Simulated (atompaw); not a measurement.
# Pseudopotential generation for promethium: PAW (atompaw), PBE

Task: generate the file, and judge it by its logarithmic derivatives, its ghosts and its cutoff.

The numbers are computed with atompaw 4.2.0.5 (PBE, scalar-relativistic, spin-unpolarised reference atom).

### Step 1. The atom and the settings

Typed settings, in words:

```json
{
  "element": "promethium (Pm, Z = 61)",
  "type": "PAW",
  "frozen core": "[Kr] 4d10",
  "valence charge": "15",
  "reference configuration": "4f5 5s2 5p6 5d0 6s2 6p0",
  "partial waves": "5s (bound): rc 1.80 bohr; 6s (bound): rc 3.00 bohr; 5p (bound): rc 2.10 bohr; 6p (bound, empty): rc 3.00 bohr; 5d (bound, empty): rc 3.00 bohr; 5d channel at 2.1 Ry: rc 3.00 bohr; 4f (bound): rc 0.85 bohr; 4f channel at 0.25 Ry: rc 0.85 bohr",
  "local potential": "bessel scheme, radius 2.65 bohr",
  "core correction": "smooth core density matched at 2.45 bohr",
  "augmentation charge": "besselshape compensation charge, radius 2.85 bohr; PAW radius 3.00 bohr; waves and projectors: custom rrkj gramschmidtortho"
}
```

The nodes and maxima of the atom's own shells, from an earlier all-electron run, set the scale for the radii.

All-electron outer shells of the reference configuration (PBE, scalar-relativistic, ld1.x):

```csv
shell,level (eV),outermost node (bohr),outermost maximum (bohr)
4p,-236.70,0.31,0.58
4d,-122.76,0.29,0.60
5s,-41.87,0.70,1.29
5p,-22.67,0.75,1.46
6s,-3.54,1.74,3.72
4f,-2.15,–,0.64
5d,-1.80,0.86,2.20
6p,-1.22,2.10,5.02
```

### Step 2. Generation

Pm.input

```
Pm 61
GGA-PBE scalarrelativistic loggrid 2001 logderivrange -5 5 251
6 6 5 4 0 0
6 1 0
5 2 0
4 3 5
0 0 0
c
c
c
c
v
v
c
c
c
v
v
c
c
v
v
3
3.00 2.85 2.65 2.45
n
n
y
2.1
n
y
0.25
n
custom rrkj gramschmidtortho besselshape
bessel
1.80
3.00
2.10
3.00
3.00
3.00
0.85
0.85
PWSCFOUT
UPFDX 0.0125d0 UPFXMIN -7.d0 UPFZMESH 61.d0
END
```

On the command line:

```sh
$ atompaw < Pm.input > Pm.log
```

The output, the file Pm (summary file):

```text
 Completed calculations for Pm (AE)

 Exchange-correlation type: GGA, Perdew-Burke-Ernzerhof

 Radial integration grid is logarithmic 
 r0 =   1.1058793E-04 h =   6.7458638E-03   n =      2001 rmax =   8.0000000E+01

 Scalar relativistic calculation

 AEatom converged in  57 iterations
   nz     =  61.00
   delta  =       1.641289256179E-15

 All Electron Orbital energies:         
  n  l      occupancy      energy
  1  0      2.0000000E+00 -3.3092408E+03
  2  0      2.0000000E+00 -5.3803790E+02
  3  0      2.0000000E+00 -1.1732819E+02
  4  0      2.0000000E+00 -2.3328206E+01
  5  0      2.0000000E+00 -3.0776446E+00
  6  0      2.0000000E+00 -2.6037680E-01
  2  1      6.0000000E+00 -4.8045542E+02
  3  1      6.0000000E+00 -9.9250283E+01
  4  1      6.0000000E+00 -1.7397065E+01
  5  1      6.0000000E+00 -1.6664010E+00
  6  1      0.0000000E+00 -8.9681363E-02
  3  2      1.0000000E+01 -7.4484697E+01
  4  2      1.0000000E+01 -9.0226417E+00
  5  2      0.0000000E+00 -1.3255915E-01
  4  3      5.0000000E+00 -1.5829904E-01

 Total energy
   Total                    :   -20041.13176808428398

 ---
 Completed calculations for Pm (SC)

 Exchange-correlation type: GGA, Perdew-Burke-Ernzerhof

 Radial integration grid is logarithmic 
 r0 =   1.1058793E-04 h =   6.7458638E-03   n =      2001 rmax =   8.0000000E+01

 Scalar relativistic calculation

 SCatom converged in   5 iterations
   nz     =  61.00
   delta  =       6.100767765024E-15

 Valence Electron Orbital energies:         
  n  l      occupancy      energy
   5  0      2.0000000E+00 -3.0776446E+00
   6  0      2.0000000E+00 -2.6037680E-01
   5  1      6.0000000E+00 -1.6664010E+00
   6  1      0.0000000E+00 -8.9681368E-02
   5  2      0.0000000E+00 -1.3255915E-01
   4  3      5.0000000E+00 -1.5829904E-01

 Total energy
   Total                    :   -20041.13176809407014
   Valence                  :     -568.87748335716833

 PAW parameters: 
       lmax =            3
         rc =    3.0147036244253580     
        irc =         1515
   rc_shape =    2.8563157082897108     
    rc_vloc =    2.6520292359007502     
    rc_core =    2.4623529646769131     
   Vloc: truncated form - Vps(r)=A.sin(qr)/r for r<rc
   Projector type: RRKJ pseudization + Gram-Schmidt ortho.
   Bessel compensation charge shape zeroed at   2.8563E+00

 Number of basis functions     8
 No.   n  nodes  l      Energy         Cp coeff         Occ
  1    5    4    0   -0.3077645E+01  0.1000000E+01  0.2000000E+01
  2    6    5    0   -0.2603768E+00  0.9490143E+00  0.2000000E+01
  3    5    3    1   -0.1666401E+01  0.1000000E+01  0.6000000E+01
  4    6    4    1   -0.8968137E-01  0.3338645E+00  0.0000000E+00
  5    5    2    2   -0.1325591E+00  0.1000000E+01  0.0000000E+00
  6  999    3    2    0.2100000E+01 -0.1128847E+01  0.0000000E+00
  7    4    0    3   -0.1582990E+00  0.1000000E+01  0.5000000E+01
  8  999    1    3    0.2500000E+00  0.8224039E-02  0.0000000E+00

 Eigenvalues of overlap operator (in the basis of projectors):
    1        3.25059916E-02
    2        1.87615534E-01
    3        2.71025783E-01
    4        1.46974564E+00
    5        3.68628915E+00
    6        8.28588477E+00
    7        1.78142050E+01
    8        3.06785994E+01

 Orbital leakage outside PAW augmentation regions
   orb  is_core?  %out_of_sphere
   1 0    T           0.00
   2 0    T           0.00
   3 0    T           0.00
   4 0    T           0.00
   5 0    F           0.60
   6 0    F          82.57
   2 1    T           0.00
   3 1    T           0.00
   4 1    T           0.00
   5 1    F           3.17
   6 1    F          95.32
   3 2    T           0.00
   4 2    T           0.00
   5 2    F          48.64
   4 3    F           2.19

 Summary of PAW energies
   Total valence energy     :   -568.87847617946886
   Smooth energy            :    112.14421591439944
   One center               :   -681.02269209386827
   Smooth kinetic           :    112.80893525802216
   Vloc energy              :     16.70599559004046
   Smooth exch-corr         :    -19.67069646112515
   One-center xc            :   -437.57497190809141
```

Run time: 17 s. Hardware: 1 thread of Intel Xeon 6975P-C, shared host.

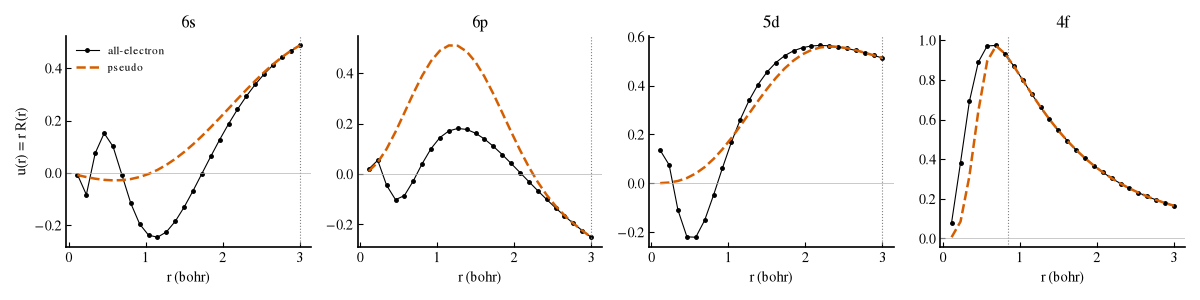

Bound waves of the atom and their pseudo partners (6s, 6p, 5d, 4f), with the matching radii dotted. The curves join 26 sampled radii, too few to resolve the innermost nodes.

### Step 3. Logarithmic derivatives

Taken from the files of the generation run. The phase is arctan(r·u′/u) with u = r·R, unwrapped, with energies in Ry. A pole is an energy at which the radial function vanishes at the test radius. The pseudo phase is shifted by a multiple of π to meet the all-electron one at the reference energy. Levels narrower than the energy grid can be missing from the poles. The last column is the largest difference on the grid between −1 and +1 Ry.

```tsv
channel	radius (bohr)	reference (Ry)	poles AE	poles PS	window around the reference with phases within 0.05 rad (Ry)	largest difference near zero (rad)
s	3.02	-0.26	-3.02, 2.55	-3.02, 2.10	below 2.2	0.029
p	3.02	-0.09	-1.49, 3.78	-1.49, 4.68	below 0.9	0.059
d	3.02	-0.13	0.67	0.68	the whole range	0.002
f	3.02	-0.16	-0.11, 3.31	-0.11, 3.42	below 4.5	0.001
```

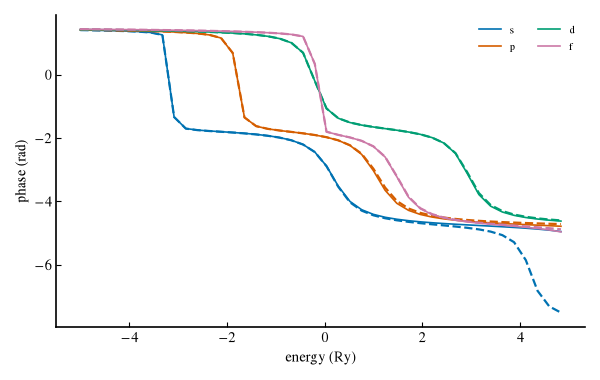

Phases by channel: all-electron solid, pseudo dashed.

### Step 4. Plane-wave convergence, by spherical Bessel functions

This step uses the generator's waves and projectors in a separate script. Basis: spherical Bessel functions vanishing at 20 bohr, q² up to the cutoff; potential fixed at the reference.

All-electron valence levels (Ry): 5s -3.0776, 6s -0.2604, 5p -1.6664, 6p -0.0897, 5d -0.1326, 4f -0.1583. The lowest levels of each channel (Ry) by cutoff; the last column sums, over occupied levels, occupation times the distance from the level at 400 Ry. A positive value at high cutoff is not a bound level.

```
cutoff (Ry)     s #1     s #2     p #1     p #2     d #1     f #1  Σ f·Δε (mRy)
          8  -3.0427  -0.2603  -1.6176  -0.0675  -0.1276   0.0900        1604.0
         18  -3.0774  -0.2604  -1.6659  -0.0893  -0.1325   0.0900        1244.4
         35  -3.0775  -0.2604  -1.6664  -0.0896  -0.1326   0.0900        1241.2
         55  -3.0776  -0.2604  -1.6664  -0.0896  -0.1326   0.0900        1241.0
         90  -3.0776  -0.2604  -1.6664  -0.0896  -0.1326   0.0899        1240.5
        140  -3.0776  -0.2604  -1.6664  -0.0896  -0.1326  -0.0797         392.3
        230  -3.0776  -0.2604  -1.6664  -0.0896  -0.1326  -0.1560          10.9
        260  -3.0776  -0.2604  -1.6664  -0.0896  -0.1326  -0.1571           5.4
        400  -3.0776  -0.2604  -1.6664  -0.0896  -0.1326  -0.1582           0.0
```

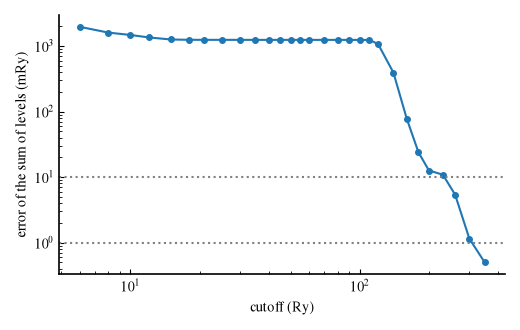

Occupation-weighted error of the valence levels against the cutoff; the dotted lines mark 10 and 1 mRy.

The sum stays within 10 mRy from 260 Ry and within 1 mRy only somewhere over 300 Ry. The sum leaves out empty levels, which can need more. Ghost test: no level below the all-electron spectrum of its channel (s, p, d, f tested).

### Step 5. What came out

```
                                                quantity                                              value
               cutoffs for 10 and 1 mRy, occupied levels                             260 Ry and over 300 Ry
                                            bound ghosts                                         none found
largest phase difference near zero energy, channels read                                          0.059 rad
         lowest eigenvalue of the overlap (Bessel basis)                                          0.023 (p)
        share of valence orbitals outside the PAW sphere  5s 1 %, 6s 83 %, 5p 3 %, 6p 95 %, 5d 49 %, 4f 2 %
                                                UPF file                                            written
```

In words: It counts as very hard, with 260 Ry needed at the looser tolerance. The tighter tolerance needs over 300 Ry, and converged work needs a cutoff nearer that. The slowest occupied level is 4f: taken alone it needs 300 Ry to come within 1 mRy, against 18 Ry for 5s. No bound ghost shows below the valence levels. Near zero energy the largest phase difference among the channels read is 0.06 rad, in the p channel.
